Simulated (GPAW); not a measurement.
# Mo chain with CO on top of one atom: current against bias, fitted and tested on a withheld row

System: Mo chain with CO on top of one atom, 17 Mo, 1 C and 1 O in the cell. Cell as run: a = 9.000, b = 9.000, c = 38.250 Å, angles 90.0, 90.0, 90.0°, 19 atoms. From the study “Geometry or basis: what sets the conductance of a Mo chain with CO on top of one atom”.

Method: GPAW LCAO, PAW setups; relaxation of the junction within the symmetry of its start, lead ends held; GPAW LCAO, PAW setups; Landauer transmission from Green's functions with principal layers (ASE), zero bias (GPAW 26.7.0). Settings shared by all rows: DZP basis, PBE, grid spacing 0.18 Å, smearing width 0.1 eV, energies (-2, 2, 0.025) eV, broadening 0.0001 eV, 1×1×2 SCF mesh, 10 k-points along the leads, period 11.25 Å, temperature 300 K. This run has no spin polarisation, although Mo can carry a moment. The leads kept an estimated spacing and the cell its length, so the junction may be under some tension or compression. The geometry comes from the orbital basis, which tends to overbind, and kept the symmetry of the start, so a structure of lower symmetry may lie lower. The run had no spin polarisation, so a magnetic state, which chains and small molecules with open shells often have, wasn't tested. The currents use the zero-bias T(E) throughout, which holds only while the bias is small against the distance to the nearest feature.

Current through one cell, from the zero-bias transmission. not self-consistent under bias; the bias window is split evenly.

Results; the value marked ? is withheld:

```
bias (V)  current (μA)
     0.1          28.5
     0.2          56.8
     0.5         140.5
       1         271.7
     1.5             ?
       2         499.9
```

What current should the row at bias = 1.5 V hold? Fit a suitable law to the other rows.

**Law.** With a transmission fixed at zero bias and a window split evenly, the current is odd in the bias: the first term is the conductance and the next ones follow the change of the transmission across the window. In symbols, I = c1 V + c3 V³ + c5 V⁵, with current in μA.

**Fit.** Least squares on 5 rows gives c1 = 284.512, c3 = -14.207 and c5 = 1.3916.

```
bias (V)  computed     fit  computed − fit
     0.1      28.5   28.44            0.06
     0.2      56.8   56.79            0.01
     0.5     140.5  140.52           -0.02
       1     271.7  271.70            0.00
       2     499.9  499.90            0.00
```

In this fit the linear term is a conductance of 3.67 G₀ (G₀ = 77.48 μS).

**Prediction.** At bias = 1.5 V the law predicts 389.39 μA. The computed value is 391.6 μA, 2.21 above the prediction (0.6 % of it). The row lies between fitted rows, so this is an interpolation. The miss is 73 times the rms residual of the fit, 0.03.

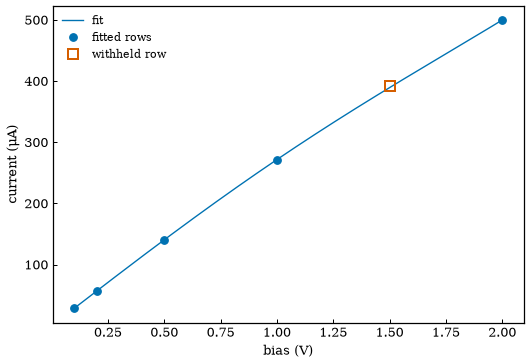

The rows, the fitted law and the withheld row.

Measured cost: 6.9 min on 1 thread of Arm Neoverse V1, shared host (GPAW, transmission, PBE, LCAO, Mo17CO, 19 atoms, k-mesh 1×1×2, basis dzp, transverse mesh 1×1).

[Logs are printed without paths, hosts, clocks, repeated set-up lines and the standing remarks that a program may print on its own settings, such as how far it seeks lower states.]

[Hosts, paths, dates, database ids (printed as entryN), source tags and the programs' standing remarks are cut or masked in the printed files.]
